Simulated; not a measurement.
# Ga: properties of a relaxed candidate, part 3 of 3

This session takes a relaxed cell of Ga and sets out to see whether it has a gap, which orbitals make up the states near it and how charge is shared, tighten the relaxation, compute its phonons and repeat the electronic structure at other levels of theory.

DFT PBE, scalar-relativistic, plane waves, PAW. The steps go on from the part before.

### Step 7. The same geometry with PBEsol

The input, input.yaml:

```yaml
crystal:
  lattice:
    - [2.8148116213, 0.0, 0.0]
    - [-1.4074058106, 2.4376983709, 0.0]
    - [0.0, 0.0, 28.42017296]
  atoms:
    - { symbol: Ga, position: [0.0, 0.0, 0.3467639335] }
    - { symbol: Ga, position: [0.0, 0.0, 0.2514027288] }
  periodic: [true, true, false]
basis:
  ecutwfc: 420
kpoints:
  mp_grid: { grid: [24, 24, 1] }
  band_path:
    path:
      - [0.0, 0.0, 0.0]
      - [0.5, 0.0, 0.0]
      - [0.33333333, 0.33333333, 0.0]
      - [0.0, 0.0, 0.0]
    npoints: 14
hamiltonian:
  xc: pbesol
scf:
  occupations: { method: gaussian, width: 0.1 }
  n_extra_bands: 6
output:
  forces: true
  stress: true
  eigenvalues: true
  populations: true
  dos: { projected: true, de: 0.02, nscf_kmesh: { grid: [29, 29, 1] } }
  bader: true
  write_density: true
  write_potential: true
  elf: true
  volumetric_format: npy
```

On the command line:

```
> dft run input.yaml --threads 1 --pin off --max-ram 2048MiB --backend cpu --events-out ev --progress --plain --runs-dir out
```

The log of the run:

```text
Warning: RAYON_NUM_THREADS=1 ignored (pool sized by the plan → 1); use --threads N
scf.n_extra_bands = 6 over 13 filled bands (N_el = 26.0): the run solves 19 bands
Engine: dft, aarch64-unknown-linux-gnu
Pseudopotentials: kind: paw
Pseudopotential: Ga, paw, valence charge 13, recommended cutoff 420 eV (normal), Ga.paw
Functional definition: PBEsol
  exchange = pbesol_x
  correlation = pbesol_c
Crystal: 2 atoms, lattice volume = 195.010 Å³
Basis set: ecut = 420 eV, 3863 PW (Γ), exchange–correlation on 40×40×384 points (8 copies of the dense FFT grid, shifted against one another)
Bands: 19, of which v1, the nominal top of the filled ones, is band 13 counted from 1 (12 counted from 0)
Symmetry: 24 space group operations
Space group: P6/mmm (ITA 191), of the structure as read, at distance tolerance 5.8e-5 Å
k-points: 61 of 576
Non-local potential: Ga, projectors of the file, l = 0: 2, l = 1: 2, l = 2: 3, l = 3: 1
PAW form: soft (Blöchl's): semilocal exchange-correlation on the pseudo side does not see the compensation charge
PAW frozen core: Ga, regenerated for the run's functional, and the local potential with it (the file was generated under x = pbe(κ = 0.804, μ = 0.2195149727645171), c = pbe(β = 0.06672455060314922))
PAW one-centre angular grid: Ga, 590 points (default); XC on 64 Gauss nodes
Initial density: superposition of atomic densities (neutral atoms: chi_scale 0, normalization atom), corrected by the library's trained network
Initial wavefunctions: pseudopotential atomic-orbital guess
Functional: x = pbesol(κ = 0.804, μ = 0.12345679012345678), c = pbesol(β = 0.046)
SCF iter   1: F=—  HF=-7485.894368 eV  |F-HF|=—  |Δ(HF+E_count)|=         —  Δρ=1.21e-3  dr2=2.70e-3  ethr=1.77e-3  ⟨swp⟩=9.7  Hψ=7554  notcnv=0
preconditioner: auto → LDOS  [metal: Δε(μ)=0.013 eV  Ē_g=17.020 eV  σ=0.100 eV  W_gap=0.07  n_scr=16 (ndim 8)  ℏωp=13.6 eV  f_vac=0.753  D(μ)=1.49/eV (n_scr^D=10)  β→1.0]
SCF iter   2: F=—  HF=-7485.896720 eV  |F-HF|=—  |Δ(HF+E_count)|=   2.35e-3  Δρ=6.19e-4  dr2=1.81e-3  ethr=1.04e-5  ⟨swp⟩=3.2  Hψ=3489  notcnv=0  defer=79
SCF iter   3: F=—  HF=-7485.896121 eV  |F-HF|=—  |Δ(HF+E_count)|=   5.99e-4  Δρ=3.37e-4  dr2=1.41e-4  ethr=6.95e-6  ⟨swp⟩=2.1  Hψ=2057  notcnv=0  defer=79
SCF iter   4: F=—  HF=-7485.896115 eV  |F-HF|=—  |Δ(HF+E_count)|=   6.76e-6  Δρ=1.54e-4  dr2=3.84e-5  ethr=5.41e-7  ⟨swp⟩=2.9  Hψ=2567  notcnv=0  defer=79
SCF iter   5: F=—  HF=-7485.896117 eV  |F-HF|=—  |Δ(HF+E_count)|=   2.02e-6  Δρ=4.34e-5  dr2=3.30e-6  ethr=1.48e-7  ⟨swp⟩=2.3  Hψ=2064  notcnv=0  defer=77
SCF iter   6: F=—  HF=-7485.896116 eV  |F-HF|=—  |Δ(HF+E_count)|=   3.91e-7  Δρ=1.01e-5  dr2=2.80e-7  ethr=1.27e-8  ⟨swp⟩=2.7  Hψ=2294  notcnv=0  defer=76
SCF iter   7: F=-7485.896116 eV  HF=-7485.896116 eV  |F-HF|=4.16e-9  |Δ(HF+E_count)|=   8.74e-8  Δρ=1.04e-6  dr2=9.44e-9  ethr=3.85e-10  ⟨swp⟩=20.4  Hψ=11748  notcnv=0
SCF 1 converged in 7 iterations: F = -7485.896116 eV  dr2 = 9.44e-9
NSCF: frozen V_eff on 43 k-points
NSCF: frozen V_eff on 85 k-points
SCF converged after 7 iterations
Free energy (F): -7485.896116 eV
Harris-Foulkes:  -7485.896116 eV  (|F-HF|=4.16e-9)
Internal energy: -7485.888523 eV  (E = F + TS)
E sigma→0 (E₀):  -7485.892320 eV
Entropy (-TS):   -0.007593 eV (-3.797 meV/atom)
Fermi energy:    -4.170837 eV
--- Per-component energies (eV) ---
  E_band       = -428.231029
  E_kinetic    = 228.903576
  E_local      = -52466.980900  (includes V_loc(G=0)·N_el)
  E_nonlocal   = 846.142873
  E_hartree    = 25944.709951
  E_xc         = -136.981349
  E_vxc        = -115.631263  (∫ρ·V_xc dr)
  E_paw        = -3891.666521  (= ΣΔE_a)
  E_vpaw       = -810.069791  (= ΣTr[D̂ρ^β])
  E_aug_tail   = -0.000223  (compensation charges beyond the density's cutoff)
  E_ewald      = 21988.258113
  E_core_change = 1.725956  (= ΣΔE_core)
  E_smearing   = -0.007593  (= −TS)
  E_closure    = 0.000000  (closes the sum)
  Σ components = -7485.896116   (vs F -7485.896116, Δ=0.00e0)
--- Forces (eV/Å), atoms counted from 1 ---
  atom   1  Ga     0.00000000    -0.00000000    -0.14653865
  atom   2  Ga     0.00000000    -0.00000000     0.14653865
  max |Σ_I F_I| component: 5.20e-26 eV/Å
--- 2D stress c σ (N/m, compression-positive) ---
       -2.016373       0.000000       0.000000
       -0.000000      -2.016373       0.000000
        0.000000       0.000000       0.000000
  P = ½ c Tr σ = -2.0164 N/m
--- Band table (eV; the first three rows and the last of 61) ---
  k-point 0: bands = ["-19.1719", "-19.0206", "-18.9706", "-18.9706", "-18.9576", "-18.9576", "-18.8223", "-18.8223", "-18.7529", "-18.7529", "-14.4642", "-12.3129", "-6.9176", "-2.8575", "-0.4041 (-0.4137°)", "0.1120 (-0.0143°)", "0.8078", "1.2740", "2.4315"]
  k-point 1: bands = ["-19.1682", "-19.0157", "-18.9724", "-18.9656", "-18.9590", "-18.9526", "-18.8267", "-18.8231", "-18.7560", "-18.7535", "-14.4203", "-12.2711", "-6.8709", "-2.8134", "-0.3607 (-0.3702°)", "0.1560 (0.0297°)", "0.8513", "1.3181", "2.4742"]
  k-point 2: bands = ["-19.1577", "-19.0039", "-18.9773", "-18.9608", "-18.9506", "-18.9380", "-18.8396", "-18.8254", "-18.7651", "-18.7554", "-14.2882", "-12.1452", "-6.7315", "-2.6811", "-0.2305 (-0.2399°)", "0.2882 (0.1616°)", "0.9817", "1.4503", "2.6020"]
  k-point 60: bands = ["-18.9826", "-18.9826", "-18.9579", "-18.8784", "-18.8784", "-18.8765", "-18.8765", "-18.8538", "-18.8538", "-18.7238", "-6.8856", "-5.0794", "-5.0794", "-4.4074", "-3.4025", "-3.4025", "-0.5425", "3.5456", "3.5456"]
  ° read free of the cell's end (the report's vacuum.weakly_bound_levels)
--- Löwdin populations: 2 sites ---
  site symbol       q [e]
     0     Ga     12.9668
     1     Ga     12.9668
  spilling = 0.002555 (of n_electrons = 26.000000)
--- Bader charges: 2 sites ---
  site symbol  charge [e]  shift [e]
     0     Ga      0.0000     0.0000
     1     Ga      0.0000     0.0000
  estimated error of the sums over rays = 4.0e-4 e
```

Wall time 32 s (1 thread of Arm Neoverse V2, shared host); peak memory 0.51 GiB.

Site by site:

| atom | Löwdin electrons | Bader charge (e) | Bader volume (Å³) |
| --- | --- | --- | --- |
| Ga1 | 12.97 | +0.00 | 24.1 |
| Ga2 | 12.97 | +0.00 | 24.1 |

bands.tsv at the labelled points (eV, zero at the Fermi level; the bands nearest the Fermi level):

| point | band 11 | band 12 | band 13 | band 14 | band 15 | band 16 | band 17 |
| --- | --- | --- | --- | --- | --- | --- | --- |
| Γ | -10.29 | -8.14 | -2.75 | 1.31 | 3.77 | 4.28 | 4.98 |
| M | -4.19 | -3.30 | -1.88 | -1.63 | 2.36 | 5.76 | 7.00 |
| K | -2.71 | -0.91 | -0.91 | -0.24 | 0.77 | 0.77 | 3.63 |
| Γ | -10.29 | -8.14 | -2.75 | 1.31 | 3.77 | 4.28 | 4.98 |

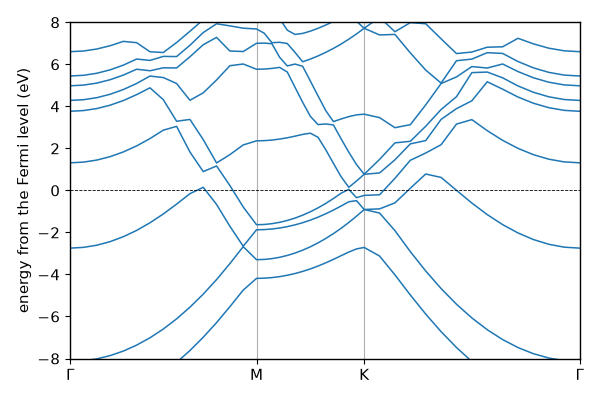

Bands along the path. Deeper bands lie below the window drawn.

Counts of states by energy window (eV from the Fermi level), total and by projection:

| from | to | total | Ga 4s | Ga 4p |
| --- | --- | --- | --- | --- |
| -8 | -7 | 0.57 | 0.33 | 0.23 |
| -7 | -6 | 0.57 | 0.30 | 0.26 |
| -6 | -5 | 0.57 | 0.30 | 0.26 |
| -5 | -4 | 0.61 | 0.36 | 0.25 |
| -4 | -3 | 0.49 | 0.26 | 0.23 |
| -3 | -2 | 0.74 | 0.22 | 0.51 |
| -2 | -1 | 0.84 | 0.20 | 0.62 |
| -1 | 0 | 0.91 | 0.19 | 0.70 |
| 0 | 1 | 0.74 | 0.14 | 0.58 |
| 1 | 2 | 1.17 | 0.23 | 0.89 |
| 2 | 3 | 1.30 | 0.19 | 1.04 |
| 3 | 4 | 1.05 | 0.12 | 0.79 |
| 4 | 5 | 1.39 | 0.14 | 0.59 |
| 5 | 6 | 2.03 | 0.13 | 0.69 |

A further 21 or so states lie below the table's range.

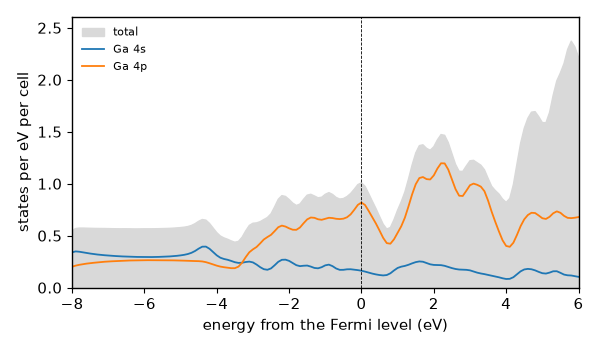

Total and projected density of states, smoothed over about 0.40 eV.

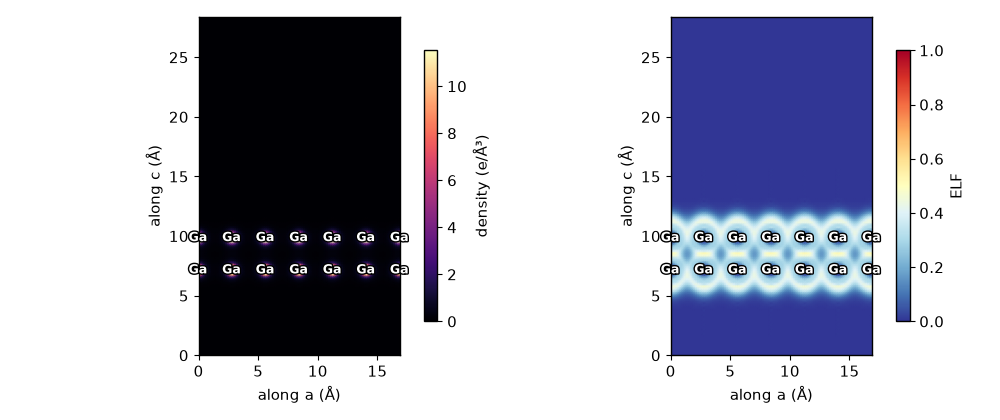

Density (left) and ELF (right) in a lattice plane of the grid's cell (edges 2.81 and 28.42 Å, at 0.000 of the third edge), which holds Ga. Only atoms in the plane are labelled; the density scale stops at 11.52 e/Å³. Both are smooth fields of the valence electrons: close to the nuclei they are not physical.

The highest ELF values outside the cores: 0.52 on the Ga–Ga line, 1.3 Å from Ga; 0.47 beside Ga, off the lines to its neighbours, 1.4 Å from Ga.

### Step 8. Comparison of the levels of theory

| level | gap (eV) | pressure (GPa) | CPU time | against the first |
| --- | --- | --- | --- | --- |
| PBE | 0.00 | n/a | 36 s | × 1 |
| PBEsol | 0.00 | n/a | 32 s | × 0.88 |

All at the geometry relaxed with the first.

### Step 9. What came out

This closing draws on all 3 parts.

```
                          quantity                 value
                               gap          none (metal)
         states at the Fermi level  1.14 per eV per cell
                     Bader charges            Ga +0.00 e
                      gap (PBEsol)          none (metal)
states at the Fermi level (PBEsol)  1.14 per eV per cell
            Bader charges (PBEsol)            Ga +0.00 e
```

There is no gap at this level. Of the projected weight within 0.25 eV of the Fermi level, the largest part is Ga 4p (83 %). All levels find a metal.
